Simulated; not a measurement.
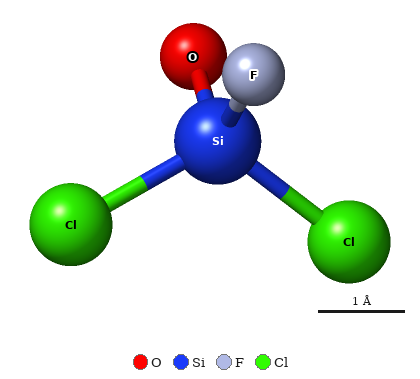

**Figure 1.** The input geometry (ball-and-stick view, seen at a tilt). Bond lengths as drawn: Cl–Si 2.01 Å, F–Si 1.57 Å and O–Si 1.64 Å.

**Run report: SiCl2OF, geometry relaxation**

- system: SiCl2OF, multiplicity 2
- method: B3LYP/def2-SVP, UKS

The geometry comes from this level: PBE0-D4/def2-TZVP. Figures and captions count atoms from 1; the log counts them from 0 in places.

**Input file**
```yaml
crystal:
  periodic: [false, false, false]
  atoms:
    - {symbol: O, position_ang: [1.205200, -1.120900, 0.351000]}
    - {symbol: Si, position_ang: [0.002000, -0.037300, 0.071900]}
    - {symbol: F, position_ang: [-0.944500, 0.175500, 1.311100]}
    - {symbol: Cl, position_ang: [-1.088600, -0.815800, -1.428500]}
    - {symbol: Cl, position_ang: [0.875700, 1.725000, -0.347000]}
basis:
  gaussian: {orbitals: def2-SVP}
magnetization: {spin_polarized: true, initial_magnetization: 1}
hamiltonian: {xc: {name: B3LYP}}
relax: {}
```

Run on 1 thread of Arm Neoverse V2, 24 GiB of memory available, shared host.

Command:
```bash
dft run input.yaml --threads 1 --pin off --max-ram 3480MiB --events-out events.jsonl --progress --plain --runs-dir runs
```

**Log**
```
The last accepted step is kept in runs//last_step.txt (removed where the run ends without a failure and the disk answers)
Functional definition: B3LYP
  name "B3LYP"
  parameter a0 = 0.2
  parameter ax = 0.72
  parameter ac = 0.81
  exchange = (1 - a0 - ax)*slater_x + ax*b88_x + a0*exact_x
  correlation = (1 - ac)*vwn_rpa_c + ac*lyp_c
792 factors; integrals over basis functions are off by at most 4.9e-4 eV
mean field evaluation 1: about -37663.2258 eV, gradient 5.1e1 eV
mean field evaluation 2: about -37498.0798 eV, gradient 1.5e2 eV
mean field evaluation 4: about -37674.7135 eV, gradient 2.3e1 eV
mean field evaluation 8: about -37676.7637 eV, gradient 2.8e-1 eV
mean field evaluation 16: about -37676.7646 eV, gradient 4.5e-3 eV
mean field evaluation 32: about -37676.7646 eV, gradient 4.7e-6 eV
mean field -37676.76461882 eV, -1384.5955615132 hartree, gradient 5.6e-7 eV, S^2 0.752891; 2 other end points of the search recorded, 0 dependent functions left out
the calculation of the forces begins
reference -37676.76481209 eV, -1384.5955686160 hartree; 33, 32 occupied and 49, 50 virtual orbitals, 792 factors
relax step   1: F+E_penalty+E_count = -37676.76461882 eV  Δ(F+E_penalty+E_count) = +0.000e0 eV  max|allowed force component| = 1.030e0 eV/Å  Δτ_max = 0.0000 Å  (93 SCF iters, accepted)
these checks for a lower state are left out or cut short: starts, cluster_reference, orbital_swaps, neighbouring_geometries, increment
792 factors; integrals over basis functions are off by at most 5.0e-4 eV
mean field -37676.79935554 eV, -1384.5968380644 hartree, gradient 6.7e-6 eV, S^2 0.752975; 0 other end points of the search recorded, 0 dependent functions left out
the calculation of the forces begins
reference -37676.79954990 eV, -1384.5968452070 hartree; 33, 32 occupied and 49, 50 virtual orbitals, 792 factors
relax step   2: F+E_penalty+E_count = -37676.79935554 eV  Δ(F+E_penalty+E_count) = -3.474e-2 eV  max|allowed force component| = 6.279e-1 eV/Å  Δτ_max = 0.0296 Å  (55 SCF iters, accepted)
these checks for a lower state are left out or cut short: starts, cluster_reference, orbital_swaps, neighbouring_geometries, increment
792 factors; integrals over basis functions are off by at most 5.0e-4 eV
mean field evaluation 64: about -37676.8068 eV, gradient 5.5e-6 eV
mean field -37676.80682835 eV, -1384.5971126849 hartree, gradient 5.5e-6 eV, S^2 0.752966; 0 other end points of the search recorded, 0 dependent functions left out
the calculation of the forces begins
reference -37676.80702243 eV, -1384.5971198173 hartree; 33, 32 occupied and 49, 50 virtual orbitals, 792 factors
relax step   3: F+E_penalty+E_count = -37676.80682835 eV  Δ(F+E_penalty+E_count) = -7.473e-3 eV  max|allowed force component| = 1.702e-1 eV/Å  Δτ_max = 0.0122 Å  (59 SCF iters, accepted)
these checks for a lower state are left out or cut short: starts, cluster_reference, orbital_swaps, neighbouring_geometries, increment
792 factors; integrals over basis functions are off by at most 5.0e-4 eV
mean field -37676.80735761 eV, -1384.5971321350 hartree, gradient 7.3e-6 eV, S^2 0.752953; 0 other end points of the search recorded, 0 dependent functions left out
the calculation of the forces begins
reference -37676.80755156 eV, -1384.5971392624 hartree; 33, 32 occupied and 49, 50 virtual orbitals, 792 factors
relax step   4: F+E_penalty+E_count = -37676.80735761 eV  Δ(F+E_penalty+E_count) = -5.293e-4 eV  max|allowed force component| = 1.422e-2 eV/Å  Δτ_max = 0.0036 Å  (55 SCF iters, accepted)
these checks for a lower state are left out or cut short: starts, cluster_reference, orbital_swaps, neighbouring_geometries, increment
792 factors; integrals over basis functions are off by at most 5.0e-4 eV
mean field -37676.80737716 eV, -1384.5971328533 hartree, gradient 3.5e-6 eV, S^2 0.752951; 0 other end points of the search recorded, 0 dependent functions left out
the calculation of the forces begins
reference -37676.80757109 eV, -1384.5971399800 hartree; 33, 32 occupied and 49, 50 virtual orbitals, 792 factors
relax step   5: F+E_penalty+E_count = -37676.80737716 eV  Δ(F+E_penalty+E_count) = -1.955e-5 eV  max|allowed force component| = 6.441e-3 eV/Å  Δτ_max = 0.0015 Å  (50 SCF iters, accepted)
these checks for a lower state are left out or cut short: starts, cluster_reference, orbital_swaps, neighbouring_geometries, increment
792 factors; integrals over basis functions are off by at most 5.0e-4 eV
mean field evaluation 96: about -37676.8074 eV, gradient 3.4e-6 eV
mean field -37676.80739379 eV, -1384.5971334646 hartree, gradient 3.4e-6 eV, S^2 0.752948; 0 other end points of the search recorded, 0 dependent functions left out
the calculation of the forces begins
reference -37676.80758770 eV, -1384.5971405905 hartree; 33, 32 occupied and 49, 50 virtual orbitals, 792 factors
relax step   6: F+E_penalty+E_count = -37676.80739379 eV  Δ(F+E_penalty+E_count) = -1.663e-5 eV  max|allowed force component| = 6.273e-3 eV/Å  Δτ_max = 0.0021 Å  (52 SCF iters, accepted)
these checks for a lower state are left out or cut short: starts, cluster_reference, orbital_swaps, neighbouring_geometries, increment
792 factors; integrals over basis functions are off by at most 5.0e-4 eV
mean field -37676.80741038 eV, -1384.5971340742 hartree, gradient 3.2e-6 eV, S^2 0.752948; 0 other end points of the search recorded, 0 dependent functions left out
the calculation of the forces begins
reference -37676.80760427 eV, -1384.5971411996 hartree; 33, 32 occupied and 49, 50 virtual orbitals, 792 factors
relax step   7: F+E_penalty+E_count = -37676.80741038 eV  Δ(F+E_penalty+E_count) = -1.659e-5 eV  max|allowed force component| = 8.167e-3 eV/Å  Δτ_max = 0.0035 Å  (52 SCF iters, accepted)
these checks for a lower state are left out or cut short: starts, cluster_reference, orbital_swaps, neighbouring_geometries, increment
792 factors; integrals over basis functions are off by at most 5.1e-4 eV
mean field -37676.80744753 eV, -1384.5971354394 hartree, gradient 3.6e-7 eV, S^2 0.752954; 0 other end points of the search recorded, 0 dependent functions left out
the calculation of the forces begins
reference -37676.80764141 eV, -1384.5971425643 hartree; 33, 32 occupied and 49, 50 virtual orbitals, 792 factors
relax step   8: F+E_penalty+E_count = -37676.80744753 eV  Δ(F+E_penalty+E_count) = -3.715e-5 eV  max|allowed force component| = 1.468e-2 eV/Å  Δτ_max = 0.0112 Å  (93 SCF iters, accepted)
these checks for a lower state are left out or cut short: starts, cluster_reference, orbital_swaps, neighbouring_geometries, increment
792 factors; integrals over basis functions are off by at most 5.1e-4 eV
mean field evaluation 128: about -37676.8075 eV, gradient 1.2e-5 eV
mean field -37676.80746666 eV, -1384.5971361424 hartree, gradient 8.9e-6 eV, S^2 0.752967; 0 other end points of the search recorded, 0 dependent functions left out
the calculation of the forces begins
reference -37676.80766056 eV, -1384.5971432682 hartree; 33, 32 occupied and 49, 50 virtual orbitals, 792 factors
relax step   9: F+E_penalty+E_count = -37676.80746666 eV  Δ(F+E_penalty+E_count) = -1.913e-5 eV  max|allowed force component| = 1.572e-2 eV/Å  Δτ_max = 0.0097 Å  (56 SCF iters, accepted)
these checks for a lower state are left out or cut short: starts, cluster_reference, orbital_swaps, neighbouring_geometries, increment
792 factors; integrals over basis functions are off by at most 5.1e-4 eV
mean field -37676.80748587 eV, -1384.5971368484 hartree, gradient 4.1e-6 eV, S^2 0.752975; 0 other end points of the search recorded, 0 dependent functions left out
the calculation of the forces begins
reference -37676.80767983 eV, -1384.5971439762 hartree; 33, 32 occupied and 49, 50 virtual orbitals, 792 factors
relax step  10: F+E_penalty+E_count = -37676.80748587 eV  Δ(F+E_penalty+E_count) = -1.921e-5 eV  max|allowed force component| = 7.161e-3 eV/Å  Δτ_max = 0.0025 Å  (50 SCF iters, accepted)
792 factors; integrals over basis functions are off by at most 5.1e-4 eV
mean field evaluation 160: about -37676.8074 eV, gradient 1.1e-2 eV
```

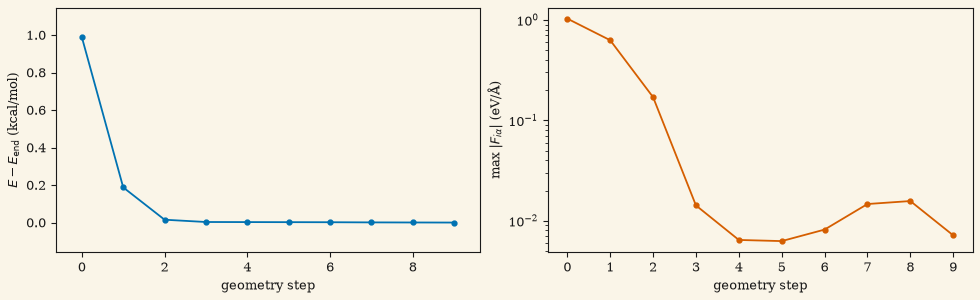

**Figure 2.** Progress of the relaxation, step by step (the first geometry is step 0 here and step 1 in the log).

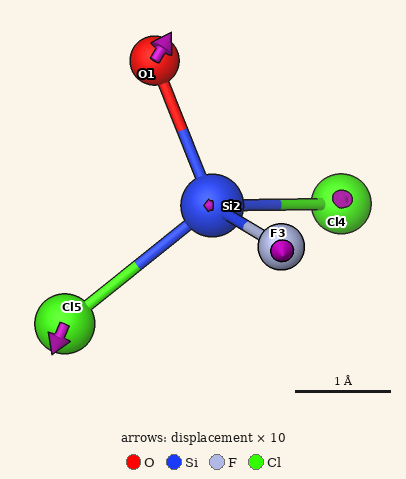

**Figure 3.** The starting structure with the displacements as pink arrows, magnified 10 times (ball-and-stick view, seen at a tilt). The two geometries are laid on each other by the best rigid fit. The largest moves after the best rigid fit, 0.037 Å, are those of O1 and Cl5. By element the largest moves are Cl 0.037 Å, O 0.037 Å, F 0.033 Å, Si 0.010 Å. Distances before and after: Si2–F3 1.574 → 1.605 Å, Si2–Cl4 2.012 → 2.039 Å, O1–Si2 1.643 → 1.661 Å. The energy falls by 0.99 kcal/mol in 9 geometry steps. Largest force component: 1 eV/Å at the start, 0.0072 eV/Å at the end. (Atoms are counted from 1 in the order of the input.)

```
mean field -37676.80748587 eV, -1384.5971368484 hartree, gradient 4.1e-6 eV, S^2 0.752975; 3 other end points of the search recorded, 0 dependent functions left out
the calculation of the forces begins
reference -37676.80767983 eV, -1384.5971439762 hartree; 33, 32 occupied and 49, 50 virtual orbitals, 792 factors
Total energy: -37676.80767983 eV, -1384.5971439762 hartree
Atom 0 at     1.202891    -1.157312     0.346464 Å, force    -0.000909    -0.001373     0.001661 eV/Å
Atom 1 at     0.010520    -0.032742     0.075476 Å, force     0.002953    -0.005202    -0.006966 eV/Å
Atom 2 at    -0.953548     0.187170     1.340233 Å, force    -0.004798    -0.002929     0.000347 eV/Å
Atom 3 at    -1.084164    -0.831411    -1.448779 Å, force     0.000545     0.003014     0.007161 eV/Å
Atom 4 at     0.874101     1.760795    -0.354895 Å, force     0.002209     0.006491    -0.002203 eV/Å
Dipole moment:    -0.055562     0.115397    -0.137561 e Å
```

**Trajectory as extended XYZ (Å, eV, eV/Å), 10 frames, from step=1 to step=10**
```
5
Properties=species:S:1:pos:R:3:forces:R:3 step=1 energy=-37676.76462
O     1.2052   -1.1209    0.3510    0.4660  -0.4192   0.0940
Si    0.0020   -0.0373    0.0719    0.4064  -0.0802  -0.5056
F    -0.9445    0.1755    1.3111   -0.8024   0.1843   1.0305
Cl   -1.0886   -0.8158   -1.4285   -0.3435  -0.2430  -0.4783
Cl    0.8757    1.7250   -0.3470    0.2735   0.5581  -0.1405
5
Properties=species:S:1:pos:R:3:forces:R:3 step=2 energy=-37676.79936
O     1.2124   -1.1299    0.3554    0.2281  -0.2024   0.0325
Si    0.0038   -0.0397    0.0768    0.1923   0.1299  -0.6279
F    -0.9524    0.1749    1.3259   -0.4203   0.1096   0.5205
Cl   -1.1038   -0.8294   -1.4483    0.0465   0.0384   0.0605
Cl    0.8897    1.7507   -0.3513   -0.0466  -0.0756   0.0144
5
Properties=species:S:1:pos:R:3:forces:R:3 step=3 energy=-37676.80683
O     1.2186   -1.1359    0.3537    0.0695  -0.0696   0.0210
Si    0.0058   -0.0402    0.0754    0.0049   0.0740  -0.1702
F    -0.9606    0.1788    1.3341   -0.0751   0.0169   0.1017
Cl   -1.1001   -0.8248   -1.4493    0.0164   0.0070   0.0314
Cl    0.8861    1.7486   -0.3553   -0.0157  -0.0283   0.0161
5
Properties=species:S:1:pos:R:3:forces:R:3 step=4 energy=-37676.80736
O     1.2198   -1.1380    0.3520    0.0049  -0.0100   0.0069
Si    0.0064   -0.0387    0.0722   -0.0112   0.0142  -0.0045
F    -0.9622    0.1810    1.3338    0.0060  -0.0047   0.0017
Cl   -1.1005   -0.8273   -1.4472    0.0030   0.0022  -0.0013
Cl    0.8863    1.7494   -0.3522   -0.0028  -0.0017  -0.0028
5
Properties=species:S:1:pos:R:3:forces:R:3 step=5 energy=-37676.80738
O     1.2194   -1.1388    0.3526   -0.0027  -0.0030   0.0042
Si    0.0064   -0.0386    0.0725   -0.0020   0.0064  -0.0035
F    -0.9618    0.1807    1.3346    0.0053  -0.0035   0.0006
Cl   -1.0996   -0.8263   -1.4478    0.0005  -0.0011  -0.0011
Cl    0.8854    1.7495   -0.3534   -0.0011   0.0011  -0.0002
5
Properties=species:S:1:pos:R:3:forces:R:3 step=6 energy=-37676.80739
O     1.2181   -1.1403    0.3531   -0.0063   0.0015  -0.0005
Si    0.0066   -0.0381    0.0725    0.0057  -0.0006   0.0000
F    -0.9607    0.1805    1.3353    0.0015  -0.0003   0.0004
Cl   -1.0985   -0.8260   -1.4483    0.0000  -0.0021  -0.0007
Cl    0.8843    1.7504   -0.3542   -0.0009   0.0015   0.0008
5
Properties=species:S:1:pos:R:3:forces:R:3 step=7 energy=-37676.80741
O     1.2157   -1.1429    0.3530   -0.0060   0.0027  -0.0044
Si    0.0072   -0.0372    0.0726    0.0082  -0.0039   0.0046
F    -0.9592    0.1808    1.3361   -0.0012   0.0027  -0.0006
Cl   -1.0966   -0.8264   -1.4485    0.0001  -0.0025  -0.0008
Cl    0.8827    1.7521   -0.3547   -0.0012   0.0009   0.0012
5
Properties=species:S:1:pos:R:3:forces:R:3 step=8 energy=-37676.80745
O     1.2084   -1.1511    0.3513   -0.0076   0.0074  -0.0105
Si    0.0091   -0.0345    0.0734    0.0147  -0.0116   0.0130
F    -0.9553    0.1829    1.3385   -0.0057   0.0064  -0.0021
Cl   -1.0901   -0.8282   -1.4489   -0.0004  -0.0026  -0.0013
Cl    0.8777    1.7574   -0.3558   -0.0010   0.0003   0.0009
5
Properties=species:S:1:pos:R:3:forces:R:3 step=9 energy=-37676.80747
O     1.2023   -1.1582    0.3487   -0.0077   0.0116  -0.0098
Si    0.0110   -0.0322    0.0747    0.0136  -0.0157   0.0125
F    -0.9528    0.1852    1.3402   -0.0043   0.0074  -0.0015
Cl   -1.0844   -0.8301   -1.4487   -0.0009  -0.0016  -0.0027
Cl    0.8737    1.7619   -0.3564   -0.0007  -0.0017   0.0016
5
Properties=species:S:1:pos:R:3:forces:R:3 step=10 energy=-37676.80749
O     1.2029   -1.1573    0.3465   -0.0009  -0.0014   0.0017
Si    0.0105   -0.0327    0.0755    0.0030  -0.0052  -0.0070
F    -0.9535    0.1872    1.3402   -0.0048  -0.0029   0.0003
Cl   -1.0842   -0.8314   -1.4488    0.0005   0.0030   0.0072
Cl    0.8741    1.7608   -0.3549    0.0022   0.0065  -0.0022
```

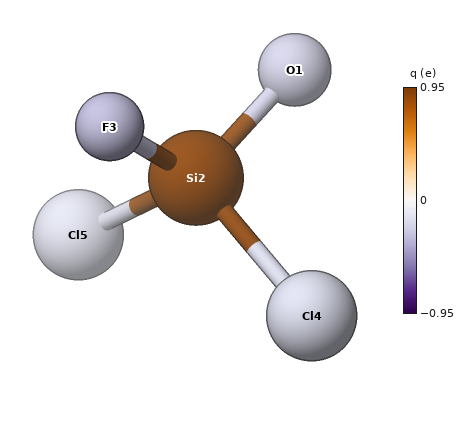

**Figure 4.** Mulliken charges, as the colour of each atom (ball-and-stick view, seen at a tilt; atoms are numbered from 1 in the order of the input). By element: O −0.25, Si +0.90, F −0.30 and Cl −0.18 to −0.17 e.

**Summary**

```csv
quantity,value
outcome,converged
total energy,−1384.597144 hartree
basis functions,82
largest force,0.009 eV/Å
⟨S²⟩,0.753
SCF solution under orbital rotations,stable
dipole moment,0.90 D
wall time,78 s
peak memory,0.26 GiB
```
